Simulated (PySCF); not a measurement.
# C₂H₉FO₂Si₂ (SMILES F[SiH2]OCOC[SiH3]): what the fields show

The calculation's input:

```
{"job": {"kind": "nmr", "xc": "PBE0", "basis": "pcSseg-1"}, "charge": 0, "multiplicity": 1}
F     -3.697679    -0.188733    -0.915407
Si    -3.027005     0.351922     0.446568
O     -1.434823     0.161970     0.362911
C     -0.638499    -0.970113     0.198915
O      0.688797    -0.677131     0.399806
C      1.251526     0.183628    -0.588475
Si     3.050679     0.469127    -0.036097
H     -3.664987    -0.456021     1.472250
H     -3.146292     1.790458     0.471321
H     -0.808418    -1.373661    -0.816391
H     -0.901972    -1.731260     0.943122
H      1.176557    -0.295816    -1.573687
H      0.680316     1.116090    -0.637359
H      3.747881    -0.816145    -0.029670
H      3.672630     1.377039    -1.005832
H      3.043691     1.067589     1.296614
```

Command:

```sh
OMP_NUM_THREADS=1 python probes_run.py task.json out
```

Geometry: GFN2-xTB.

These are results of PBE0/pcSseg-1, SCF density, gas phase, non-relativistic (PySCF), not measurements.

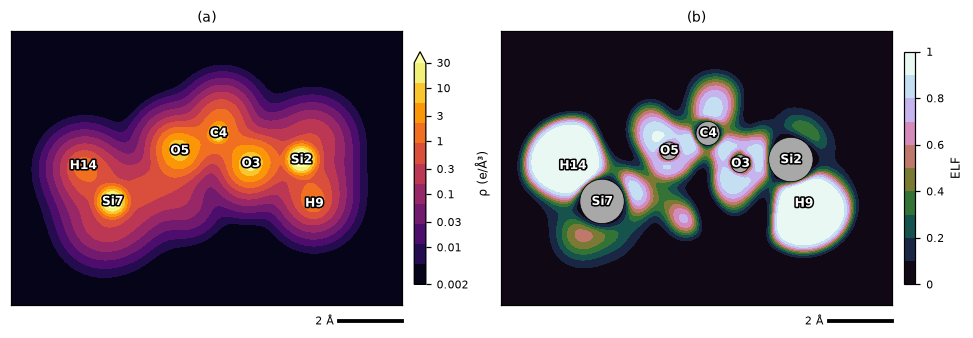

Figure 1. (a) electron density; (b) ELF on the plane of atoms O3, Si2 and H9. Grey discs cover the atomic cores in the ELF map.

> Read the bonding off the picture.

- The plane passes through Si, O, C and H nuclei.
- C–O (1.37 Å): the density is about 2.3 e/Å³ at the midpoint, with its minimum of 2 e/Å³ about 0.5 Å from C; the ELF peaks at about 0.90 between the atoms; a shared but strongly polarised pair.
- Si–O (1.61 Å): ρ is about 1.2 e/Å³ halfway; the ELF peaks at about 0.90 between the atoms: a polar covalent bond.
- Si–H (1.44 Å): the density is about 0.87 e/Å³ at the midpoint; the ELF climbs to about 1 towards the hydrogen, as it does in any bond to H.
- The ELF also peaks beside O3 and O5, away from the bonds: lone-pair regions.

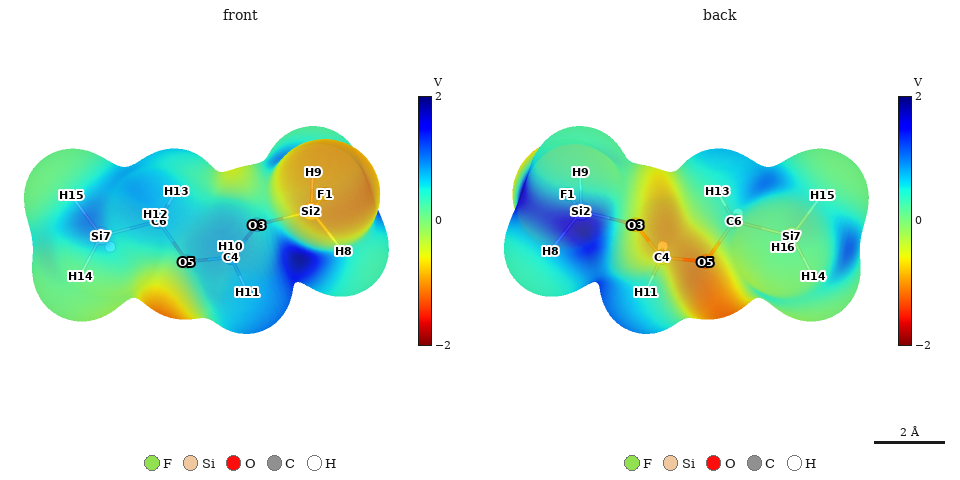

Figure 2. The molecular electrostatic potential painted on the density surface at 0.002 e/bohr³, seen from the front and from behind; the colour scale runs from red (negative) to blue (positive).

> Where is the surface potential most negative and most positive?

The most negative region (about −1.2 V) lies over O5, the most positive (about +1.8 V) over Si2. O5 is a likely acceptor of a hydrogen bond.

> What dipole moment does the calculation give?

Its dipole moment is 0.22 D.

The PBE0/pcSseg-1 NMR shielding run behind this (16 atoms in its input) took 56 s (wall time) on one thread of Arm Neoverse N1, with a peak memory of 0.81 GiB. The host was shared with other jobs, which can slow a run.
